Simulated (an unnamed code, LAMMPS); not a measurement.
# Hybrid functionals on glassy 57SiO2-27Al2O3-16BaO (mol %) (149 atoms), part 2 of 3

Wanted: a ladder of functionals for glassy 57SiO2-27Al2O3-16BaO (mol %) (149 atoms) at one geometry.

unnamed code; Kohn-Sham DFT, PBE, PAW (set soft_2), plane waves.

The cell: 25 Si, 24 Al, 7 Ba and 93 O. The quench rate of 25 K/ps far exceeds what a furnace or splat quench reaches. The network of bonds at the start is that of the classical potential that made the cell. The Brillouin zone is sampled at Γ only, in a cell whose shortest periodic width is 12 Å. No spin–orbit coupling is included.

So far. Step 3 (Plane-wave single point): The r.m.s. force component of 1.3 eV/Å and the pressure of 9.4 GPa set the scale for the differences below.

## Step 4: Functional HSE06

HSE06 mixes in a quarter of exact exchange at short range, which counters self-interaction, at a higher cost.

This step: Kohn-Sham DFT, HSE06, PAW (set soft_2), plane waves (unnamed code).

Contents of input.yaml:

```yaml
crystal:
  lattice:
    - [12.0072, 0.0, 0.0]
    - [0.0, 12.0072, 0.0]
    - [0.0, 0.0, 12.0072]
  atoms:
    [... the 149 atom lines of step 3 ...]
kpoints:
  mp_grid: { grid: [1, 1, 1] }
hamiltonian:
  xc: hse06
scf:
  occupations: { method: fixed }
output:
  forces: true
  stress: true
  populations: true
  dos:
    method: { smearing: { sigma: 0.08 } }
    de: 0.1
    projected: { site_lists: { Al: [Al], Ba: [Ba], O: [O], Si: [Si] } }
  eigenvalues: true
```

The run is started by

```sh
$ dft run input.yaml --threads 4 --pin off --max-ram 8192MiB --backend cpu --events-out ev --progress --plain --runs-dir out
```

Numbers of over 12 decimals in the logs are rounded to 6 here.

Log:

```text
Warning: output.stress: scf.convergence.dr2_threshold = 1e-7 eV (the SCF's general default) is looser than the 1.6e-9 eV advised for a printed stress (1e-10 eV for each atom of the cell: 149, of which 16 are counted). What an SCF threshold leaves in a stress goes as its square root, and in the free energy as the threshold itself, and one threshold admits the most on a small cell: [...]
Warning: output.stress: scf.exx.energy_threshold = 1e-6 eV is looser than the 1.6e-7 eV advised for a stress under a hybrid functional (1e-8 eV for each atom of the cell: 149, of which 16 are counted). Every SCF of the exchange loop can meet its threshold on dr2 while the loop round them stops early: [...]
[...]
davidson cushion auto → on  (no smearing: the cushion is to keep the highest requested band from converging to the state above it; pin scf.eigensolver.cushion to override)
Crystal: 149 atoms, lattice volume = 1731.112 Å³
Basis set: ecut = 420 eV, 33833 PW (Γ), exchange–correlation on 162×162×162 points (8 copies of the dense FFT grid, shifted against one another)
Bands: 549, of which v1, the nominal top of the filled ones, is band 400 counted from 1 (399 counted from 0)
Symmetry: 1 space group operations
[...]
k-points: 1
[...]
SCF iter   1: F=—  HF=-123383.649675 eV  |F-HF|=—  |Δ(HF+E_count)|=         —  Δρ=2.56e-3  dr2=1.08e-1  ethr=1.77e-3  ⟨swp⟩=13.0  Hψ=4178  notcnv=0  reapply=1
[...]
SCF iter   4: F=-123383.716475 eV  HF=-123383.716753 eV  |F-HF|=2.78e-4  |Δ(HF+E_count)|=   4.82e-3  Δρ=3.09e-4  dr2=1.15e-3  ethr=4.95e-7  ⟨swp⟩=4.0  Hψ=1686  notcnv=0
SCF 1 stopped early in 4 iterations: F = -123383.716475 eV  dr2 = 1.15e-3
[...]
Exchange kernel: α = 0.2500, screened, ω = 0.2079 Å⁻¹, Wigner–Seitz truncation, v(0) = 979.4632 eV·Å³, q-mesh 1×1×1, nearest image of the exchange supercell L = 12.01 Å, pair-density grid 60×60×60, without the augmentation charges, whose exchange is taken in its separable form (sized by the pseudopotential files, [...]
Frozen-core exchange: fock
SCF iter   1: F=—  HF=-123433.129035 eV  |F-HF|=—  |Δ(HF+E_count)|=         —  Δρ=7.12e-3  dr2=7.86e-1  ethr=1.43e-6  ⟨swp⟩=13.0  Hψ=3470  notcnv=0
[...]
iter 7 solved again at ethr=1.18e-9 eV; its pass at ethr=4.74e-8 eV (dr2=9.44e-6 eV) is discarded
SCF iter   7: F=-123433.100165 eV  HF=-123433.100173 eV  |F-HF|=8.38e-6  |Δ(HF+E_count)|=   1.14e-4  Δρ=2.90e-5  dr2=6.62e-5  ethr=1.18e-9  ⟨swp⟩=4.0  Hψ=2783  notcnv=0
SCF 2 stopped early in 7 iterations: F = -123433.100165 eV  dr2 = 6.62e-5
  Residual-converged pass: ⟨swp⟩=3.0  Hψ=1455  notcnv=0  max |occ|·‖R‖ = 5.1e-6 eV (tolerance 6.7e-6 eV)  dr2=6.61e-5  dr2_onsite=8.85e-7  max |Δocc| = 0.0e0
[...]
hybrid outer 1: dexx = +2.928e-1 eV, tail = 3.24e-4 eV
[...]
Frozen-core exchange: fock
SCF iter   1: F=—  HF=-123433.096655 eV  |F-HF|=—  |Δ(HF+E_count)|=         —  Δρ=2.80e-5  dr2=9.45e-6  ethr=2.02e-7  ⟨swp⟩=10.0  Hψ=1709  notcnv=0
[...]
SCF iter   5: F=-123433.096659 eV  HF=-123433.096659 eV  |F-HF|=5.68e-10  |Δ(HF+E_count)|=   2.75e-9  Δρ=3.64e-7  dr2=3.58e-9  ethr=6.57e-12 (applied; sched 1.46e-12)  ⟨swp⟩=3.0  Hψ=1284  notcnv=0
SCF 3 converged in 5 iterations: F = -123433.096659 eV  dr2 = 3.58e-9
[...]
hybrid outer 2: dexx = +3.003e-6 eV, tail = 4.39e-8 eV, Δε = 1.30e-3 eV (about 1.72e-5 eV left of the loop's levels), ΔF = 4.81e-3 eV/Å (tail 3.12e-4)
hybrid SCF converged: 2 outer / 12 inner (+4 warm-up), last move |dexx| = 3.00e-6 eV, tail = 4.39e-8 eV
Stability not checked: this state was not tested for a lower state beside it, because the functional holds exact exchange (a hybrid, or Hartree-Fock), whose exchange loop this test does not read (fock_operator; see scf.lower_state_search)
Free energy (F): -123433.096659 eV
Frozen-core exchange: fock
[...]
Internal energy: -123433.096659 eV  (E = F + TS)
E sigma→0 (E₀):  -123433.096659 eV
Fermi energy:    5.304939 eV
[...]
Σ components = -123433.096659   (vs F -123433.096659, Δ=0.00e0)
--- Forces (eV/Å), atoms counted from 1 ---
  atom   1  Si     2.61319020     1.04100235    -1.82669646
  atom   2  Si    -1.91697119     1.04851715     3.89453437
  atom   3  Si    -1.36094834    -0.64898962     0.96413449
  atom   4  Si    -0.87183536    -2.83815511    -3.03456633
[...]
atom 149  O     -0.46220533    -0.49917731     0.77926554
  max |Σ_I F_I| component: 6.87e-4 eV/Å
--- Stress (GPa, compression-positive) ---
        3.265053       1.039341      -1.572084
        1.039344       4.014624       1.392255
       -1.572084       1.392253       4.525849
  P = ⅓ Tr σ = 3.9352 GPa (39.352 kbar)
--- Band table (eV) ---
[...]
--- Löwdin populations: 149 sites ---
  site symbol       q [e]
     0     Si      2.1908
     1     Si      2.2620
     2     Si      2.2394
[...]
148      O      6.9065
  spilling = 0.011779 (of n_electrons = 800.000000)
```

Run time: 13 min. Hardware: 4 threads of Arm Neoverse V1, shared host; peak memory 6 GiB; 52 min of CPU time.

The program notes that the band table was not solved further than the SCF left it, it cut back its work space to fit the memory limit, the exchange threshold is loose for the stress and the SCF threshold is loose for the stress. Further notices: product built on unsolved table.

Forces differ from the reference by 161 meV/Å r.m.s., 12 % of their size; the pressure by -5.5 GPa and the gap by +1.7 eV. It took 13 min and 16 cycles; the reference's time can't be set against it, since the two runs asked for unlike analyses.

Numbers from this run:

```
free energy                                      : -123433.0967 eV
free energy per atom                             : -828.4100 eV/atom
SCF cycles                                       : 16
pressure                                         : 3.935 GPa
r.m.s. force component                           : 1.28 eV/Å
longest force                                    : 4.95 eV/Å
Fermi energy                                     : 5.305 eV
gap (highest filled to lowest empty level) : 5.187 eV
spilling of the projection                       : 0.01178
```

Length of the force by element and coordination:

```
element  coordination  atoms  mean length of the force (eV/Å)  spread  least   most
     Al           all     24                             2.07   0.787  0.757   4.04
     Al             4     14                             2.33   0.731   1.44   4.04
     Al             5      9                             1.83   0.684   1.04   3.10
     Al             6      1                            0.757       0  0.757  0.757
     Ba           all      7                            0.837   0.363  0.495   1.54
     Ba             8      1                            0.495       0  0.495  0.495
     Ba             9      1                             1.20       0   1.20   1.20
     Ba            10      3                            0.653   0.131  0.530  0.834
     Ba            11      2                             1.10   0.438  0.663   1.54
      O           all     93                             1.74   0.947  0.252   4.46
      O             2     25                             1.54   0.736  0.252   3.12
      O             3     47                             1.89   0.986  0.383   4.46
      O             4     20                             1.67    1.03  0.432   4.38
      O             5      1                            0.752       0  0.752  0.752
     Si           all     25                             2.85    1.30  0.484   4.95
```

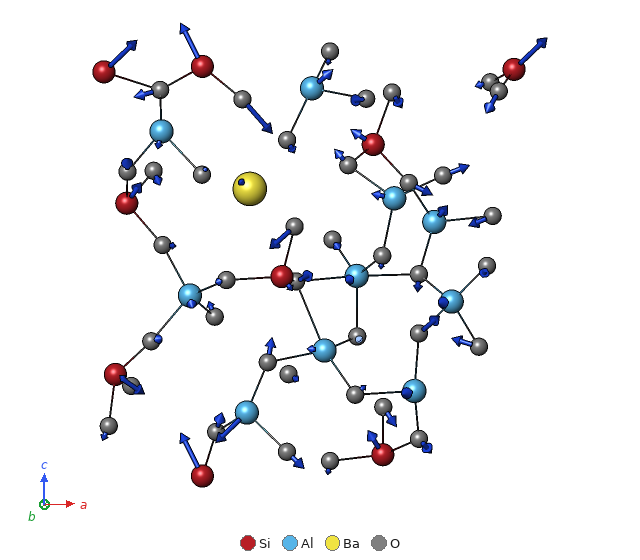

Forces as arrows; the longest in the cell is 4.95 eV/Å. Drawn is a slice 4 Å thick, seen along the normal of the ac plane. Bonds to atoms that aren't drawn are left out.

Löwdin charges by element and coordination (they lack the spilled electrons, 0.063 e an atom on average):

```csv
element,coordination,atoms,mean charge (e),spread,least,most
Al,all,24,1.36,0.0396,1.27,1.44
Al,4,14,1.36,0.047,1.27,1.44
Al,5,9,1.36,0.027,1.31,1.40
Al,6,1,1.36,0,1.36,1.36
Ba,all,7,1.93,0.0286,1.89,1.98
Ba,8,1,1.92,0,1.92,1.92
Ba,9,1,1.98,0,1.98,1.98
Ba,10,3,1.91,0.0194,1.89,1.94
Ba,11,2,1.93,0.0197,1.91,1.95
O,all,93,-0.871,0.0513,-1.03,-0.773
O,2,25,-0.846,0.0391,-0.932,-0.792
O,3,47,-0.877,0.0534,-1.03,-0.788
O,4,20,-0.885,0.049,-1.01,-0.773
O,5,1,-0.926,0,-0.926,-0.926
Si,all,25,1.77,0.038,1.66,1.85
```

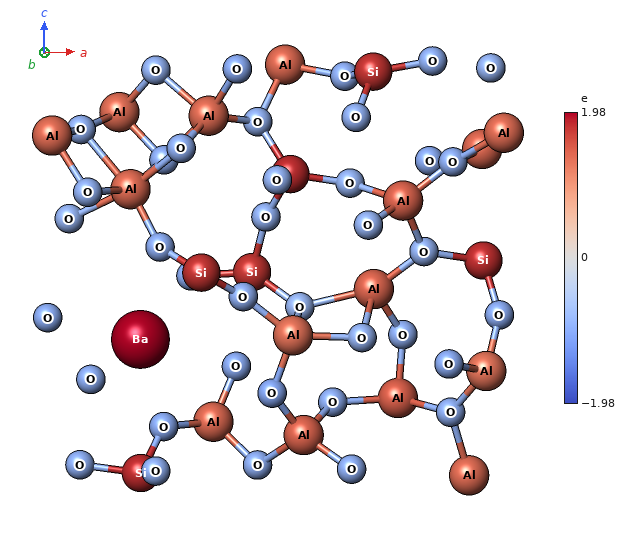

Atoms coloured by Löwdin charge. Drawn is a slice 4 Å thick, seen along the normal of the ac plane. Bonds to atoms that aren't drawn are left out.

States in the cell by windows of 1 eV, zero at the Fermi level; the larger projections on atomic orbitals stand beside the total:

```
from (eV)  to (eV)  total   O p  Ba p
      -14      -13    0.0   0.0   0.0
      -13      -12   12.2   0.4  11.5
      -12      -11   29.8   1.7  27.1
      -11      -10    8.0   5.3   0.2
      -10       -9   14.2   9.8   0.2
       -9       -8   17.5  12.5   0.1
       -8       -7   36.6  27.6   0.2
       -7       -6   48.7  37.8   0.3
       -6       -5   61.8  49.7   0.3
       -5       -4   77.7  66.7   0.4
       -4       -3   88.0  79.7   0.5
       -3       -2   90.9  85.1   0.4
       -2       -1   80.7  77.0   0.2
       -1        0   32.7  31.3   0.0
        0        1    1.2   1.2   0.0
        1        5    0.0   0.0   0.0
```

The curve was stored every 0.10 eV, coarse against its broadening of 0.08 eV, so these counts are rough.

With fixed occupations the program's Fermi level is the highest filled level; weight inside the gap is the broadening of levels at its edges.

Between -26 and -14 eV lie 186 more states.

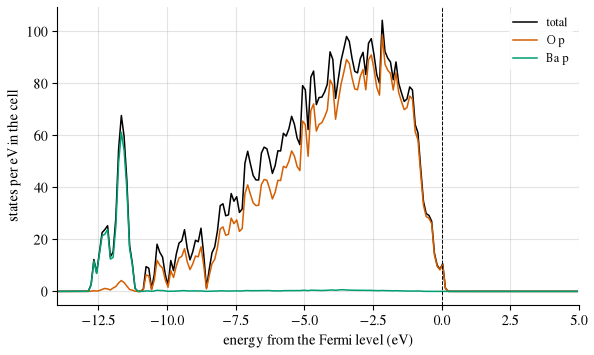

Total and projected density of states, with the broadening of the input.

The levels nearest the highest filled one (over half full), pooled over k-points and spins:

```csv
level less the highest filled one (eV),occupation
-0.560,2
-0.448,2
-0.418,2
-0.351,2
-0.211,2
0,2
5.19,0
5.77,0
6.01,0
6.18,0
6.33,0
6.42,0
```

## Step 5: Functional r2SCAN (500 eV)

The meta-GGA r2SCAN uses the kinetic energy density as well as the density and its gradient. Besides, the cutoff goes from 420 to 500 eV.

This step: Kohn-Sham DFT, r2SCAN, PAW (set soft_2), plane waves (unnamed code).

input.yaml: that of step 4 with these lines changed.

```diff
@@ -10,3 +10,3 @@
 hamiltonian:
-  xc: hse06
+  xc: r2scan
 scf:
```

Log:

```text
[...]
Crystal: 149 atoms, lattice volume = 1731.112 Å³
Basis set: ecut = 500 eV, 43819 PW (Γ), exchange–correlation on 360×360×360 points (64 copies of the dense FFT grid, shifted against one another)
Bands: 549, of which v1, the nominal top of the filled ones, is band 400 counted from 1 (399 counted from 0)
Symmetry: 1 space group operations
[...]
k-points: 1
[...]
SCF iter   1: F=—  HF=-123771.523675 eV  |F-HF|=—  |Δ(HF+E_count)|=         —  Δρ=8.51e-3  dr2=1.36e0  dr2_τ=1.14e1  ethr=1.77e-3  ⟨swp⟩=5.0  Hψ=2097  notcnv=0  defer=146
[...]
SCF iter   8: F=—  HF=-123776.341291 eV  |F-HF|=—  |Δ(HF+E_count)|=   9.78e-7  Δρ=5.39e-6  dr2=4.74e-7  dr2_τ=4.90e-8  ethr=3.70e-10  ⟨swp⟩=2.0  Hψ=804  notcnv=0  defer=146
SCF iter   9: F=-123776.341291 eV  HF=-123776.341291 eV  |F-HF|=1.53e-8  |Δ(HF+E_count)|=   1.96e-8  Δρ=1.84e-6  dr2=4.82e-8  dr2_τ=7.73e-9  ethr=1.25e-11  ⟨swp⟩=22.0  Hψ=4522  notcnv=0
SCF 1 converged in 9 iterations: F = -123776.341291 eV  dr2 = 4.82e-8
[...]
SCF converged after 9 iterations
Free energy (F): -123776.341291 eV
[...]
Internal energy: -123776.341291 eV  (E = F + TS)
E sigma→0 (E₀):  -123776.341291 eV
Fermi energy:    6.160183 eV
[...]
Σ components = -123776.341291   (vs F -123776.341291, Δ=0.00e0)
--- Forces (eV/Å), atoms counted from 1 ---
  atom   1  Si     2.59761534     1.03670264    -1.82521070
  atom   2  Si    -1.96606949     1.07800938     3.82842526
  atom   3  Si    -1.35754190    -0.70272835     1.00283904
  atom   4  Si    -0.85945364    -2.83406537    -3.02460079
[...]
atom 149  O     -0.43883448    -0.50623402     0.77651640
  max |Σ_I F_I| component: 4.95e-5 eV/Å
--- Stress (GPa, compression-positive) ---
        3.495238       1.004848      -1.600781
        1.004854       4.248968       1.394438
       -1.600811       1.394436       4.757691
  P = ⅓ Tr σ = 4.1673 GPa (41.673 kbar)
--- Band table (eV) ---
[...]
--- Löwdin populations: 149 sites ---
  site symbol       q [e]
     0     Si      2.1862
     1     Si      2.2560
     2     Si      2.2328
[...]
148      O      6.9099
  spilling = 0.011763 (of n_electrons = 800.000000)
```

The job ended after 100 s (4 threads; peak memory 5.2 GiB).

Forces differ from the reference by 133 meV/Å r.m.s., 10 % of their size; the pressure by -5.3 GPa and the gap by +0.64 eV. It took 100 s and 9 cycles; the reference's time can't be set against it, since the two runs asked for unlike analyses.

## Step 6: Functional LDA

LDA has no gradient correction and tends to overbind.

This step: Kohn-Sham DFT, LDA, PAW (set soft_2), plane waves (unnamed code).

input.yaml: that of step 5 with these lines changed.

```diff
@@ -10,3 +10,3 @@
 hamiltonian:
-  xc: r2scan
+  xc: lda
 scf:
```

Log:

```text
[...]
Crystal: 149 atoms, lattice volume = 1731.112 Å³
Basis set: ecut = 420 eV, 33833 PW (Γ)
Bands: 549, of which v1, the nominal top of the filled ones, is band 400 counted from 1 (399 counted from 0)
Symmetry: 1 space group operations
[...]
k-points: 1
[...]
SCF iter   1: F=—  HF=-119809.354584 eV  |F-HF|=—  |Δ(HF+E_count)|=         —  Δρ=1.45e-2  dr2=3.31e0  ethr=1.77e-3  ⟨swp⟩=5.0  Hψ=2129  notcnv=0  defer=147
[...]
SCF iter   9: F=—  HF=-119808.367214 eV  |F-HF|=—  |Δ(HF+E_count)|=   3.35e-8  Δρ=3.76e-6  dr2=1.99e-7  ethr=9.81e-11  ⟨swp⟩=2.0  Hψ=797  notcnv=0  defer=145
SCF iter  10: F=-119808.367214 eV  HF=-119808.367214 eV  |F-HF|=1.31e-10  |Δ(HF+E_count)|=   2.46e-8  Δρ=8.41e-7  dr2=1.52e-8  ethr=1.25e-11  ⟨swp⟩=20.0  Hψ=4448  notcnv=0
SCF 1 converged in 10 iterations: F = -119808.367214 eV  dr2 = 1.52e-8
[...]
SCF converged after 10 iterations
Free energy (F): -119808.367214 eV
[...]
Internal energy: -119808.367214 eV  (E = F + TS)
E sigma→0 (E₀):  -119808.367214 eV
Fermi energy:    6.150306 eV
[...]
Σ components = -119808.367214   (vs F -119808.367214, Δ=0.00e0)
--- Forces (eV/Å), atoms counted from 1 ---
  atom   1  Si     2.52065448     1.02138051    -1.79723713
  atom   2  Si    -1.93749606     1.10408703     3.71645610
  atom   3  Si    -1.32330665    -0.72015105     0.97984326
  atom   4  Si    -0.82283757    -2.76715665    -2.96679006
[...]
atom 149  O     -0.45323717    -0.48021128     0.76716327
  max |Σ_I F_I| component: 3.11e-4 eV/Å
--- Stress (GPa, compression-positive) ---
       -0.121703       0.887756      -1.472480
        0.887756       0.457126       1.265257
       -1.472480       1.265257       1.065582
  P = ⅓ Tr σ = 0.4670 GPa (4.670 kbar)
--- Band table (eV) ---
[...]
--- Löwdin populations: 149 sites ---
  site symbol       q [e]
     0     Si      2.2956
     1     Si      2.3624
     2     Si      2.3434
[...]
148      O      6.8481
  spilling = 0.012141 (of n_electrons = 800.000000)
```

Elapsed: 52 s, on 4 threads; peak memory 2.5 GiB.

Forces differ from the reference by 142 meV/Å r.m.s., 11 % of their size; the pressure by -9.0 GPa and the gap by -0.13 eV.

## Step 7: Functional PBEsol

PBEsol restores the gradient expansion of exchange for slowly varying densities and usually gives shorter bonds in solids than PBE.

This step: Kohn-Sham DFT, PBEsol, PAW (set soft_2), plane waves (unnamed code).

input.yaml: that of step 6 with these lines changed.

```diff
@@ -10,3 +10,3 @@
 hamiltonian:
-  xc: lda
+  xc: pbesol
 scf:
```

Log:

```text
[...]
Crystal: 149 atoms, lattice volume = 1731.112 Å³
Basis set: ecut = 420 eV, 33833 PW (Γ), exchange–correlation on 162×162×162 points (8 copies of the dense FFT grid, shifted against one another)
Bands: 549, of which v1, the nominal top of the filled ones, is band 400 counted from 1 (399 counted from 0)
Symmetry: 1 space group operations
[...]
k-points: 1
[...]
SCF iter   1: F=—  HF=-121499.303929 eV  |F-HF|=—  |Δ(HF+E_count)|=         —  Δρ=1.29e-2  dr2=2.29e0  ethr=1.77e-3  ⟨swp⟩=5.0  Hψ=2095  notcnv=0  defer=147
[...]
SCF iter   9: F=—  HF=-121498.634994 eV  |F-HF|=—  |Δ(HF+E_count)|=   2.90e-7  Δρ=3.11e-6  dr2=1.37e-7  ethr=1.25e-11  ⟨swp⟩=20.0  Hψ=4430  notcnv=0
SCF iter  10: F=-121498.634994 eV  HF=-121498.634994 eV  |F-HF|=6.64e-9  |Δ(HF+E_count)|=   1.35e-8  Δρ=7.31e-7  dr2=9.83e-9  ethr=1.25e-11  ⟨swp⟩=5.0  Hψ=1937  notcnv=0
SCF 1 converged in 10 iterations: F = -121498.634994 eV  dr2 = 9.83e-9
[...]
SCF converged after 10 iterations
Free energy (F): -121498.634994 eV
[...]
Internal energy: -121498.634994 eV  (E = F + TS)
E sigma→0 (E₀):  -121498.634994 eV
Fermi energy:    6.404639 eV
[...]
Σ components = -121498.634994   (vs F -121498.634994, Δ=0.00e0)
--- Forces (eV/Å), atoms counted from 1 ---
  atom   1  Si     2.59005803     1.04242617    -1.84467114
  atom   2  Si    -2.02939908     1.18718003     3.74946035
  atom   3  Si    -1.33694402    -0.79815161     0.96175956
  atom   4  Si    -0.82193269    -2.84925342    -3.01868654
[...]
atom 149  O     -0.36228210    -0.67179389     0.78404829
  max |Σ_I F_I| component: 2.95e-5 eV/Å
--- Stress (GPa, compression-positive) ---
        4.939207       0.820015      -1.453102
        0.820018       5.482332       1.225128
       -1.453103       1.225127       6.091632
  P = ⅓ Tr σ = 5.5044 GPa (55.044 kbar)
--- Band table (eV) ---
[...]
--- Löwdin populations: 149 sites ---
  site symbol       q [e]
     0     Si      2.2783
     1     Si      2.3475
     2     Si      2.3278
[...]
148      O      6.8587
  spilling = 0.012073 (of n_electrons = 800.000000)
```

Run time: 56 s. Hardware: 4 threads; peak memory 2.7 GiB; 3.6 min of CPU time.

Forces differ from the reference by 40 meV/Å r.m.s., 3.0 % of their size; the pressure by -3.9 GPa and the gap by -0.092 eV.

## Step 8: The ladder side by side

Each row is set against the plane-wave reference (Kohn-Sham DFT, PBE, PAW (set soft_2), plane waves; r.m.s. force component 1.33 eV/Å). Times are for 4 threads of Arm Neoverse V1, shared host. The reference's time includes grids, which some other runs skip.

| run | Δ force, r.m.s. (meV/Å) | share of r.m.s. force (%) | Δ pressure (GPa) | Δ gap (eV) | cycles | time | host memory (GiB) |
| --- | --- | --- | --- | --- | --- | --- | --- |
| reference | - | - | - | - | 9 | 58 s | 2.7 |
| functional HSE06 | 161 | 12.2 | -5.50 | 1.70 | 16 | 13 min | 6.0 |
| functional r2SCAN (500 eV) | 133 | 10.0 | -5.27 | 0.636 | 9 | 100 s | 5.2 |
| functional LDA | 142 | 10.7 | -8.97 | -0.132 | 10 | 52 s | 2.5 |
| functional PBEsol | 39.8 | 3.00 | -3.93 | -0.0925 | 10 | 56 s | 2.7 |

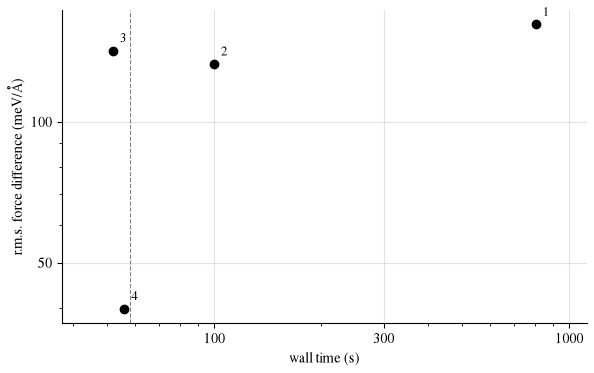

Force difference from the reference against wall time; the dashed line marks the reference's time. Points: 1 functional HSE06; 2 functional r2SCAN (500 eV); 3 functional LDA; 4 functional PBEsol.

(Part 2 of 3 ends here.)

[Logs are printed without paths, hosts, clocks, repeated set-up lines and the standing remarks that a program may print on its own settings, such as how far it seeks lower states.]

[Hosts, paths, dates, database ids (printed as entryN), source tags and the programs' standing remarks are cut or masked in the printed files.]
